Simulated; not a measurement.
# Photoemission of amorphous In2O3, part 3 of 7

Wanted: XPS lines and valence band of amorphous In2O3, from a random start taken through short hot and cool dynamics. Spin–orbit coupling is left out of the bands throughout.

DFT, PBE, plane-wave PAW, scalar-relativistic; PAW set soft_1.

So far. Step 3 (Dynamics at 3000 K): Beyond half the shortest lattice vector, 4.0 Å, g(r) counts periodic images.

## Step 4: Dynamics at 1650 K

A short run with the thermostat set to 1650 K, starting from rest and too brief to equilibrate, lets it settle further; the cutoff and mesh are cut down, since only a plausible structure is wanted.

File input.yaml:

```yaml
crystal:
  lattice:
    - [7.9594452596, 0.0, 0.0]
    - [0.0, 7.9594452596, 0.0]
    - [0.0, 0.0, 7.9594452596]
  atoms:
    - { symbol: In, position: [0.3156049562, 0.4456028529, 0.2356804128] }
    - { symbol: In, position: [0.4284153894, 1.1014362362, 0.5948334234] }
    - { symbol: In, position: [-0.06900592, 0.8623646387, 0.8509570877] }
    - { symbol: In, position: [0.6525816799, 0.1389219394, 0.2154559173] }
    - { symbol: In, position: [0.8696377224, 0.4078724768, 0.9464997421] }
    - { symbol: In, position: [0.7715117056, 0.634637066, 0.2337505709] }
    - { symbol: In, position: [0.2970506563, 0.163493896, 0.9866684635] }
    - { symbol: In, position: [0.2566478622, 0.8543750504, 0.2646832193] }
    - { symbol: In, position: [0.2787214291, 0.5767464985, 0.8520184733] }
    - { symbol: In, position: [0.0588570028, 0.4967378969, 0.5550144305] }
    - { symbol: In, position: [0.8852561602, 1.1858195752, 0.5894843887] }
    - { symbol: In, position: [-0.0070854961, 0.1866377496, 0.2211639874] }
    - { symbol: In, position: [0.6001780786, 0.8573711909, 0.9622627405] }
    - { symbol: In, position: [0.6351623078, 0.6833267376, 0.5384082276] }
    - { symbol: O, position: [-0.1845446597, 0.6743725077, -0.0207024297] }
    - { symbol: O, position: [0.2147686666, 0.1942794052, 0.7371661526] }
    - { symbol: O, position: [0.1918545419, -0.0727293749, 0.0296834815] }
    - { symbol: O, position: [0.5414817155, 0.6268438564, 0.804383021] }
    - { symbol: O, position: [0.2145695748, 0.6191290582, 0.4073555793] }
    - { symbol: O, position: [0.1626217606, 1.116561066, 0.4451565022] }
    - { symbol: O, position: [0.8010401171, 0.2829454407, 0.3605493945] }
    - { symbol: O, position: [0.6771163513, 0.4465875452, 0.114124721] }
    - { symbol: O, position: [0.0545309516, 0.5797160607, 0.7614604262] }
    - { symbol: O, position: [0.6757009462, 1.0054787617, 0.6845395844] }
    - { symbol: O, position: [-0.1042160687, 0.6622643156, 0.4419728211] }
    - { symbol: O, position: [0.8513433979, 0.1494278083, 0.9879572466] }
    - { symbol: O, position: [0.6956616511, 0.8886878846, 0.2544721832] }
    - { symbol: O, position: [0.1197177181, 0.3632674717, 1.0772597236] }
    - { symbol: O, position: [0.4494081914, -0.132291499, 0.4547433317] }
    - { symbol: O, position: [-0.1654743313, 0.4045225448, 0.680964438] }
    - { symbol: O, position: [0.5714777976, 0.1246274672, 0.9835868098] }
    - { symbol: O, position: [0.3633318827, 0.174234927, 0.2237761015] }
    - { symbol: O, position: [0.4429461845, 0.4437170878, 0.6180099606] }
    - { symbol: O, position: [0.3458937719, 0.666646004, 0.090444697] }
    - { symbol: O, position: [0.5246902878, 0.4378060776, 0.429516538] }
kpoints:
  mp_grid: { grid: [1, 1, 1] }
scf:
  occupations: { method: fermi_dirac, width: 0.1 }
  n_extra_bands: 23
hamiltonian:
  xc: pbe
  pseudopotentials: { kind: paw, paw: { folder: soft_1 } }
output:
  forces: true
basis:
  ecutwfc: 320
md:
  timestep: 1.5
  n_steps: 396
  ensemble: nvt_langevin
  temperature: 1650
  seed: 1
```

Launch:

```sh
dft run input.yaml --threads 8 --pin off --max-ram 23552MiB --backend cpu --events-out ev --progress --plain --runs-dir out
```

Numbers of over 12 decimals in the logs are rounded to 6 here.

The log of the run:

```text
[...]
Crystal: 35 atoms, lattice volume = 504.253 Å³
Basis set: ecut = 320 eV, 6619 PW (Γ), exchange–correlation on 96×96×96 points (8 copies of the dense FFT grid, shifted against one another)
Bands: 177, of which v1, the nominal top of the filled ones, is band 154 counted from 1 (153 counted from 0)
Symmetry: 1 space group operations
k-points: 1
[...]
SCF iter   1: F=—  HF=-90270.999540 eV  |F-HF|=—  |Δ(HF+E_count)|=         —  Δρ=1.12e-1  dr2=1.25e2  ethr=3.10e-3  ⟨swp⟩=6.0  Hψ=729  notcnv=0
[...]
SCF iter  16: F=-90258.264659 eV  HF=-90258.264659 eV  |F-HF|=4.51e-9  |Δ(HF+E_count)|=   5.04e-8  Δρ=2.00e-6  dr2=1.65e-8  ethr=1.14e-11  ⟨swp⟩=4.0  Hψ=539  notcnv=0
SCF 1 converged in 16 iterations: F = -90258.264659 eV  dr2 = 1.65e-8
[...]
md step     0: t =     0.00 fs  T =     0.0 K  F+E_penalty+E_count = -90258.26465922 eV  E_kin = 0.000000 eV  (16 SCF iters)
[...]
SCF iter   9: F=-90258.393747 eV  HF=-90258.393747 eV  |F-HF|=6.69e-10  |Δ(HF+E_count)|=   2.01e-9  Δρ=6.25e-7  dr2=2.33e-9  ethr=1.14e-11  ⟨swp⟩=2.0  Hψ=650  notcnv=0
SCF 2 converged in 9 iterations: F = -90258.393747 eV  dr2 = 2.33e-9
md step     1: t =     1.50 fs  T =    72.5 K  F+E_penalty+E_count = -90258.39374715 eV  E_kin = 0.328117 eV  (9 SCF iters)
[...]
SCF iter   9: F=-90258.786970 eV  HF=-90258.786970 eV  |F-HF|=1.35e-9  |Δ(HF+E_count)|=   1.52e-8  Δρ=1.81e-6  dr2=1.81e-8  ethr=1.14e-11  ⟨swp⟩=3.0  Hψ=574  notcnv=0
SCF 3 converged in 9 iterations: F = -90258.786970 eV  dr2 = 1.81e-8
md step     2: t =     3.00 fs  T =   220.5 K  F+E_penalty+E_count = -90258.78696998 eV  E_kin = 0.997396 eV  (9 SCF iters)
[... from here on, the SCF cycles and remarks between the steps are left out ...]
md step     3: t =     4.50 fs  T =   420.3 K  F+E_penalty+E_count = -90259.41204337 eV  E_kin = 1.901321 eV  (11 SCF iters)
md step     4: t =     6.00 fs  T =   691.8 K  F+E_penalty+E_count = -90260.21225080 eV  E_kin = 3.129831 eV  (11 SCF iters)
md step     5: t =     7.50 fs  T =   839.1 K  F+E_penalty+E_count = -90261.07853734 eV  E_kin = 3.795991 eV  (8 SCF iters)
md step     6: t =     9.00 fs  T =  1039.1 K  F+E_penalty+E_count = -90261.91829566 eV  E_kin = 4.701178 eV  (8 SCF iters)
md step     7: t =    10.50 fs  T =  1217.7 K  F+E_penalty+E_count = -90262.70887369 eV  E_kin = 5.509174 eV  (8 SCF iters)
md step     8: t =    12.00 fs  T =  1368.5 K  F+E_penalty+E_count = -90263.42490754 eV  E_kin = 6.191153 eV  (8 SCF iters)
md step     9: t =    13.50 fs  T =  1520.1 K  F+E_penalty+E_count = -90264.04816855 eV  E_kin = 6.877272 eV  (8 SCF iters)
md step    10: t =    15.00 fs  T =  1553.2 K  F+E_penalty+E_count = -90264.57408534 eV  E_kin = 7.027002 eV  (11 SCF iters)
md step    11: t =    16.50 fs  T =  1621.9 K  F+E_penalty+E_count = -90264.99947321 eV  E_kin = 7.337639 eV  (8 SCF iters)
md step    12: t =    18.00 fs  T =  1763.1 K  F+E_penalty+E_count = -90265.33785827 eV  E_kin = 7.976391 eV  (8 SCF iters)
md step    13: t =    19.50 fs  T =  1742.7 K  F+E_penalty+E_count = -90265.60342487 eV  E_kin = 7.884221 eV  (8 SCF iters)
md step    14: t =    21.00 fs  T =  1693.2 K  F+E_penalty+E_count = -90265.80351095 eV  E_kin = 7.660085 eV  (8 SCF iters)
md step    15: t =    22.50 fs  T =  1730.0 K  F+E_penalty+E_count = -90265.95107982 eV  E_kin = 7.826756 eV  (8 SCF iters)
md step    16: t =    24.00 fs  T =  1717.7 K  F+E_penalty+E_count = -90266.03333507 eV  E_kin = 7.771244 eV  (8 SCF iters)
md step    17: t =    25.50 fs  T =  1794.0 K  F+E_penalty+E_count = -90266.04529213 eV  E_kin = 8.116445 eV  (7 SCF iters)
md step    18: t =    27.00 fs  T =  1804.3 K  F+E_penalty+E_count = -90265.97048379 eV  E_kin = 8.162899 eV  (8 SCF iters)
md step    19: t =    28.50 fs  T =  1870.3 K  F+E_penalty+E_count = -90265.80400784 eV  E_kin = 8.461375 eV  (8 SCF iters)
md step    20: t =    30.00 fs  T =  1853.9 K  F+E_penalty+E_count = -90265.59986369 eV  E_kin = 8.387291 eV  (10 SCF iters)
md step    21: t =    31.50 fs  T =  1857.3 K  F+E_penalty+E_count = -90265.40452862 eV  E_kin = 8.402663 eV  (8 SCF iters)
md step    22: t =    33.00 fs  T =  1830.5 K  F+E_penalty+E_count = -90265.23004212 eV  E_kin = 8.281232 eV  (8 SCF iters)
md step    23: t =    34.50 fs  T =  1896.3 K  F+E_penalty+E_count = -90265.09633875 eV  E_kin = 8.579030 eV  (8 SCF iters)
md step    24: t =    36.00 fs  T =  1881.3 K  F+E_penalty+E_count = -90265.03348855 eV  E_kin = 8.511257 eV  (8 SCF iters)
md step    25: t =    37.50 fs  T =  1849.4 K  F+E_penalty+E_count = -90265.04827714 eV  E_kin = 8.367043 eV  (8 SCF iters)
md step    26: t =    39.00 fs  T =  1926.4 K  F+E_penalty+E_count = -90265.15459558 eV  E_kin = 8.715186 eV  (8 SCF iters)
md step    27: t =    40.50 fs  T =  1923.5 K  F+E_penalty+E_count = -90265.32589441 eV  E_kin = 8.702082 eV  (8 SCF iters)
md step    28: t =    42.00 fs  T =  1834.6 K  F+E_penalty+E_count = -90265.54693011 eV  E_kin = 8.299822 eV  (8 SCF iters)
md step    29: t =    43.50 fs  T =  1880.7 K  F+E_penalty+E_count = -90265.83239737 eV  E_kin = 8.508669 eV  (8 SCF iters)
md step    30: t =    45.00 fs  T =  1946.1 K  F+E_penalty+E_count = -90266.13657839 eV  E_kin = 8.804425 eV  (11 SCF iters)
md step    31: t =    46.50 fs  T =  2005.0 K  F+E_penalty+E_count = -90266.45602642 eV  E_kin = 9.070689 eV  (8 SCF iters)
md step    32: t =    48.00 fs  T =  2115.2 K  F+E_penalty+E_count = -90266.80507122 eV  E_kin = 9.569515 eV  (8 SCF iters)
md step    33: t =    49.50 fs  T =  2179.9 K  F+E_penalty+E_count = -90267.11125727 eV  E_kin = 9.862046 eV  (8 SCF iters)
md step    34: t =    51.00 fs  T =  2205.9 K  F+E_penalty+E_count = -90267.31935954 eV  E_kin = 9.979896 eV  (8 SCF iters)
md step    35: t =    52.50 fs  T =  2313.2 K  F+E_penalty+E_count = -90267.43961648 eV  E_kin = 10.465041 eV  (8 SCF iters)
md step    36: t =    54.00 fs  T =  2192.1 K  F+E_penalty+E_count = -90267.49127630 eV  E_kin = 9.917140 eV  (8 SCF iters)
md step    37: t =    55.50 fs  T =  2221.6 K  F+E_penalty+E_count = -90267.47474788 eV  E_kin = 10.050584 eV  (8 SCF iters)
md step    38: t =    57.00 fs  T =  2108.9 K  F+E_penalty+E_count = -90267.40830747 eV  E_kin = 9.540784 eV  (8 SCF iters)
md step    39: t =    58.50 fs  T =  2039.2 K  F+E_penalty+E_count = -90267.33693925 eV  E_kin = 9.225581 eV  (8 SCF iters)
[...]
md step    55: t =    82.50 fs  T =  1411.7 K  F+E_penalty+E_count = -90266.85605070 eV  E_kin = 6.386698 eV  (8 SCF iters)
md step    56: t =    84.00 fs  T =  1427.8 K  F+E_penalty+E_count = -90266.77534226 eV  E_kin = 6.459464 eV  (8 SCF iters)
md step    57: t =    85.50 fs  T =  1347.9 K  F+E_penalty+E_count = -90266.73200447 eV  E_kin = 6.098165 eV  (7 SCF iters)
md step    58: t =    87.00 fs  T =  1210.2 K  F+E_penalty+E_count = -90266.74551356 eV  E_kin = 5.475071 eV  (8 SCF iters)
md step    59: t =    88.50 fs  T =  1206.5 K  F+E_penalty+E_count = -90266.79761308 eV  E_kin = 5.458400 eV  (8 SCF iters)
md step    60: t =    90.00 fs  T =  1206.4 K  F+E_penalty+E_count = -90266.90361395 eV  E_kin = 5.457909 eV  (10 SCF iters)
md step    61: t =    91.50 fs  T =  1281.1 K  F+E_penalty+E_count = -90267.07840273 eV  E_kin = 5.795781 eV  (8 SCF iters)
md step    62: t =    93.00 fs  T =  1289.6 K  F+E_penalty+E_count = -90267.29040466 eV  E_kin = 5.834099 eV  (8 SCF iters)
md step    63: t =    94.50 fs  T =  1401.5 K  F+E_penalty+E_count = -90267.51431787 eV  E_kin = 6.340411 eV  (8 SCF iters)
md step    64: t =    96.00 fs  T =  1385.8 K  F+E_penalty+E_count = -90267.72435507 eV  E_kin = 6.269310 eV  (8 SCF iters)
md step    65: t =    97.50 fs  T =  1443.7 K  F+E_penalty+E_count = -90267.90737341 eV  E_kin = 6.531647 eV  (8 SCF iters)
SCF iter   1: F=—  HF=-90268.081144 eV  |F-HF|=—  |Δ(HF+E_count)|=         —  Δρ=5.32e-4  dr2=5.05e-4  ethr=2.03e-6  ⟨swp⟩=4.0  Hψ=543  notcnv=0  defer=13
[...]
SCF iter   8: F=-90268.080667 eV  HF=-90268.080667 eV  |F-HF|=1.06e-9  |Δ(HF+E_count)|=   3.61e-9  Δρ=7.68e-7  dr2=3.84e-9  ethr=1.14e-11  ⟨swp⟩=4.0  Hψ=490  notcnv=0
SCF 67 converged in 8 iterations: F = -90268.080667 eV  dr2 = 3.84e-9
md step    66: t =    99.00 fs  T =  1463.6 K  F+E_penalty+E_count = -90268.08066660 eV  E_kin = 6.621366 eV  (8 SCF iters)
SCF iter   1: F=—  HF=-90268.232927 eV  |F-HF|=—  |Δ(HF+E_count)|=         —  Δρ=5.71e-4  dr2=5.10e-4  ethr=1.64e-6  ⟨swp⟩=3.0  Hψ=509  notcnv=0  defer=13
[...]
SCF iter   5: F=—  HF=-90268.232434 eV  |F-HF|=—  |Δ(HF+E_count)|=   1.71e-7  Δρ=1.07e-5  dr
```

It took 4.8 min on 8 threads of Intel Xeon at 2.60GHz (Ice Lake), shared host; peak memory 0.58 GiB.

The trajectory, sampled:

```csv
time (fs),T (K),potential (meV/atom)
0.0,0,0.0
39.0,1926,-196.9
79.5,1541,-249.7
118.5,1415,-303.1
159.0,1478,-309.1
198.0,1512,-294.3
237.0,1594,-263.7
277.5,1592,-268.3
316.5,1678,-276.7
357.0,1394,-280.5
396.0,1034,-261.8
435.0,1467,-250.7
475.5,1655,-296.9
514.5,1593,-256.9
555.0,1589,-304.6
594.0,1619,-302.9
```

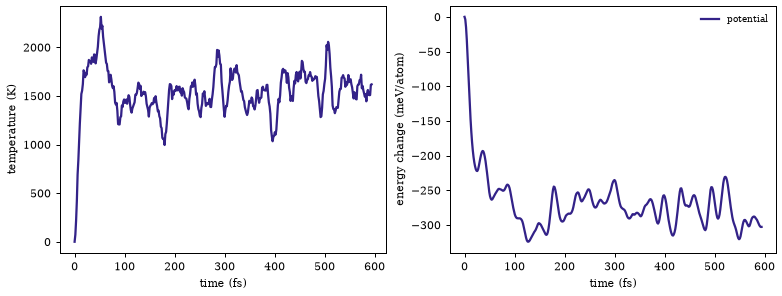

Temperature and energies against time.

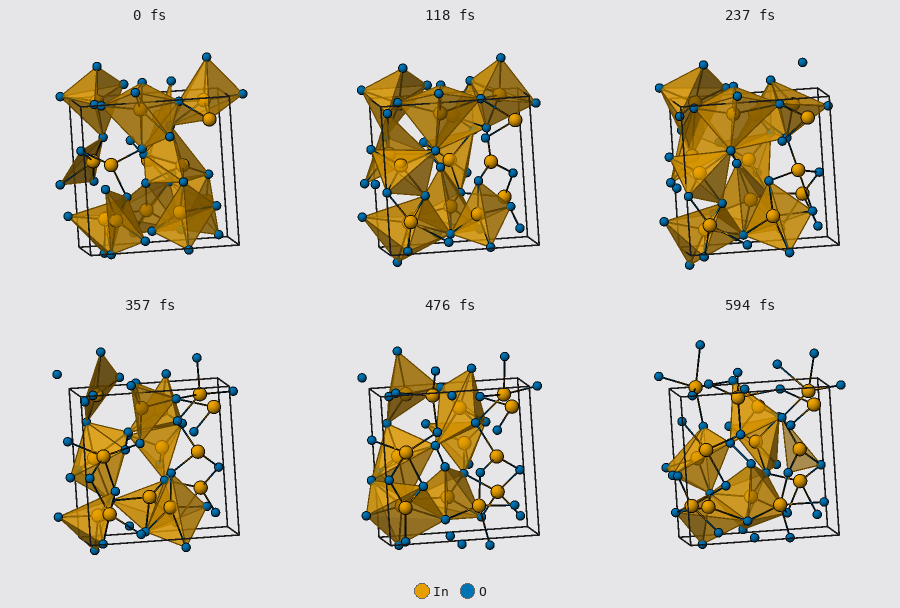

6 frames of the run. Bonds to atoms that aren't drawn are left out.

Mean square displacement at the end: In 0.51 Å², O 0.67 Å².

Positions (Å) and forces (eV/Å) at 594.0 fs:

```xyz
35
Lattice="7.959 0.000 0.000 0.000 7.959 0.000 0.000 0.000 7.959" Properties=species:S:1:pos:R:3:forces:R:3 pbc="T T T"
In    2.649    3.789    2.045   -0.859   -1.632    0.548
In    1.887    9.079    4.262    1.296    0.835    0.859
In   -0.170    7.094    7.036    0.725   -1.350    0.886
In    4.704    1.321    1.792   -0.764    2.938    0.456
In    6.723    3.142    7.631   -0.119    1.896   -0.203
In    5.481    5.105    1.679    1.324    0.986    0.896
In    1.731    1.290    8.037    0.237    1.518   -0.746
In    2.125    6.505    2.661   -1.552   -0.464   -1.149
In    2.551    4.512    6.825   -0.740   -1.547    0.279
In   -0.058    4.443    4.796   -2.320   -0.685   -1.331
In    6.621    9.225    4.954    0.626    1.997   -1.887
In   -0.294    0.214    2.092   -3.612    1.526   -0.551
In    4.656    7.082    7.586   -0.533   -0.763    1.011
In    4.776    6.392    4.526    2.206   -2.144   -0.592
O    -1.268    5.427   -0.032   -0.479   -0.234   -0.053
O     0.743    1.635    5.862    0.063   -0.638    0.496
O     1.103   -0.587    0.756    0.636   -1.087    0.335
O     4.110    5.614    6.239    0.260    0.614    0.510
O     1.076    4.790    3.151    1.355   -0.696   -0.999
O     0.415    7.488    3.785    1.438    0.252    1.416
O     6.907    2.170    2.991   -0.900   -2.110    1.360
O     4.901    3.353    0.902   -0.635   -2.204    0.038
O     0.921    5.695    6.093    1.186   -0.500   -0.322
O     6.132    8.076    6.536   -0.749   -0.382   -1.237
O    -1.536    5.574    3.419   -0.529    0.278    1.772
O     7.485    1.569    8.513    0.672   -1.743   -0.613
O     5.427    7.466    1.661    1.985   -1.262   -0.431
O     1.321    3.340    8.216    1.770    1.601   -0.680
O     3.555   -0.390    3.542   -0.538    1.968    1.045
O    -1.719    3.191    5.620    1.174    1.172    0.452
O     3.777    0.938    7.731   -0.941    0.519    0.269
O     2.485    1.634    2.364    0.403    0.574   -1.457
O     3.399    2.817    5.035   -0.194    1.833   -1.269
O     3.449    5.605    1.099   -0.851    0.089    0.095
O     4.006    3.806    3.887   -1.041   -1.155    0.794
```

The pair distribution g(r) has structure finer than the step of the table below, so its rows give means over 0.5 Å, whole bins alone (the curve runs from 0.0348 to 5.54 Å). Peaks (Å: height): O–O 2.68: 1.27, 2.89: 2.58, 3.17: 2.67, 3.45: 1.65, 4.00: 1.34, 4.42: 0.852, 5.12: 1.23; O–In 2.05: 5.98, 2.19: 4.48, 2.61: 1.11, 3.93: 1.50, 4.77: 1.87; In–In 3.24: 3.85, 3.45: 2.04, 3.73: 2.33, 3.93: 2.09, 4.21: 1.70, 4.84: 1.25, 5.33: 1.32.

From the last frames. Pair distribution g(r) against r; means over each step:

```csv
r (Å),O–O,O–In,In–In
1.0,0,0,0
1.5,0.145,0,0
2.0,0,2.84,0
2.5,0.404,1.15,0.00667
3.0,2.09,0.441,1.56
3.5,1.29,0.561,1.50
4.0,0.919,0.975,1.34
4.5,0.554,1.39,0.590
5.0,0.812,1.22,0.754
```

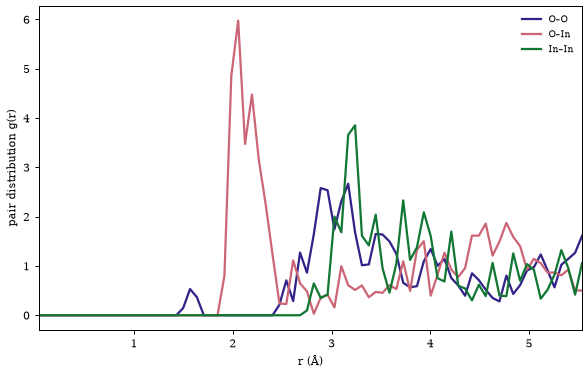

Pair distribution g(r), plotted against r.

Beyond half the shortest lattice vector, 4.0 Å, g(r) counts periodic images.

Numbers from this step:

```
free energy             : -90268.8662 eV
energy at zero smearing : -90268.8660 eV
Fermi energy            : 9.218 eV
gap by band count       : 1.980 eV
```

(Continued in part 4 of 7.)

[Logs are printed without paths, hosts, clocks, repeated set-up lines and the standing remarks that a program may print on its own settings, such as how far it seeks lower states.]

[Hosts, paths, dates, database ids (printed as entryN), source tags and the programs' standing remarks are cut or masked in the printed files.]

[Maps of the electrostatic potential energy from the program leave out the sawtooth potential of an applied field or a dipole correction, so their vacuum need not be flat; work functions include it.]
